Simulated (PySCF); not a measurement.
## Electronic structure of C$_{2}$HAlBrF (SMILES C#[C][Al]([F])[Br]) in real space

Input

```
{"job": {"kind": "uv", "xc": "CAM-B3LYP", "basis": "def2-SVPD", "nstates": 8, "ntriplets": 3}, "charge": 0, "multiplicity": 1}
C      1.916295    -0.138477    -0.108705
C      0.718454     0.011912    -0.053609
Al    -1.191985     0.222044     0.037080
F     -1.871321     1.703073    -0.189963
Br    -2.530495    -1.533826     0.451176
H      2.962174    -0.262736    -0.157554
```

Run with:

```sh
OMP_NUM_THREADS=1 python probes_run.py task.json out
```

Geometry: GFN2-xTB.

Level of theory: PySCF 2.14.0, CAM-B3LYP/def2-SVPD, SCF density, gas phase.

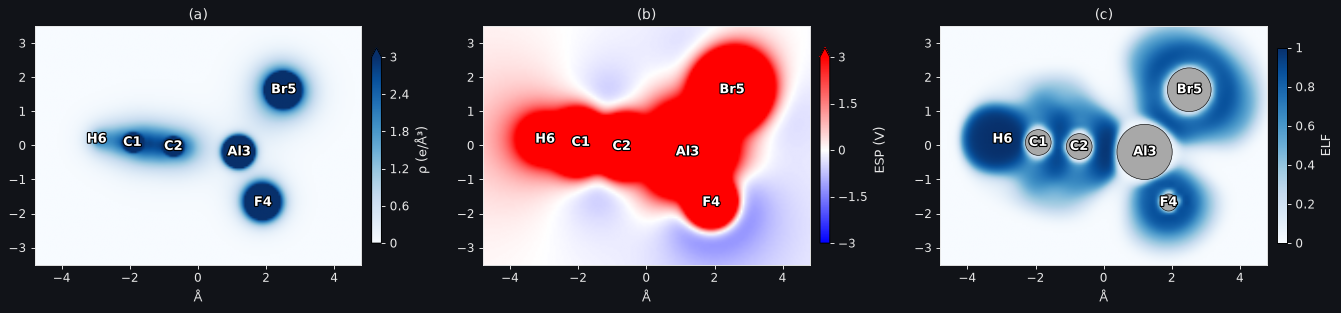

Figure 1. (a) total electron density; (b) molecular electrostatic potential; (c) ELF on the molecular plane. Grey discs cover the atomic cores in the ELF map.

Describe what can be read from this map.

Answer.
- The plane passes through C, Al, F, Br and H nuclei.
- C–C (1.21 Å): ρ at the midpoint is about 2.7 e/Å³; the ELF peaks at about 0.85 between the atoms (a short, multiple covalent bond).
- Al–F (1.65 Å): ρ is about 0.83 e/Å³ halfway; the ELF peaks at about 0.85 in the valence shell of F, 0.6 Å from its nucleus, and is about 0.25 at the midpoint.
- C–Al (1.92 Å): the density is about 0.73 e/Å³ at the midpoint; the ELF peaks at about 1 between the atoms: a polar covalent bond.
- Al–Br (2.25 Å): ρ at the midpoint is about 0.67 e/Å³; the ELF peaks at about 0.85 in the valence shell of Br, 1.1 Å from its nucleus, and is about 0.85 at the midpoint.
- C–H (1.05 Å): ρ at the midpoint is about 2.1 e/Å³; the ELF climbs to about 1 towards the hydrogen, as it does in any bond to H; a covalent bond by its length.
- The ELF also peaks beside F4 and Br5, away from the bonds: lone-pair regions.
- In this plane, outside the dense part of the molecule, the potential is most negative (−1.2 V) near F4.

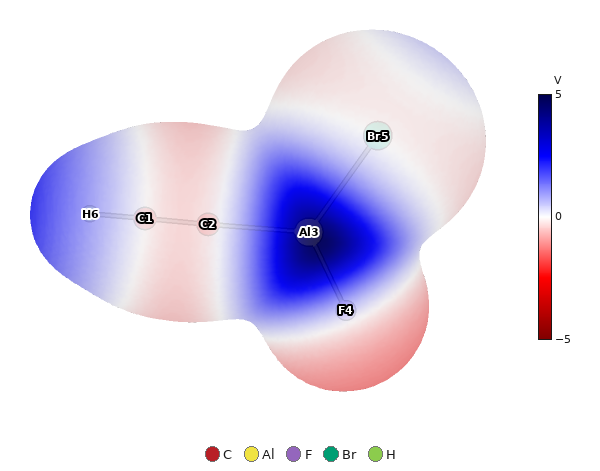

Figure 2. The molecular electrostatic potential painted on the density surface at 0.002 e/bohr³, seen across its widest extent; the colour scale runs from red (negative) to blue (positive).

Where is the surface potential most negative and most positive?

Answer. The most negative region (about −1.1 V) lies over F4, the most positive (about +4.5 V) over Al3. Br5 shows a σ-hole: about +0.4 V at the tip opposite its bond, against about −0.2 V on its flanks.

What dipole moment does the calculation give?

Answer. Its dipole moment is 1.95 D.

Time and hardware: the TDDFT CAM-B3LYP/def2-SVPD run behind this (6 atoms in its input) took 29 s on one thread of Arm Neoverse N1, with a peak memory of 0.55 GiB. The host was shared with other jobs.
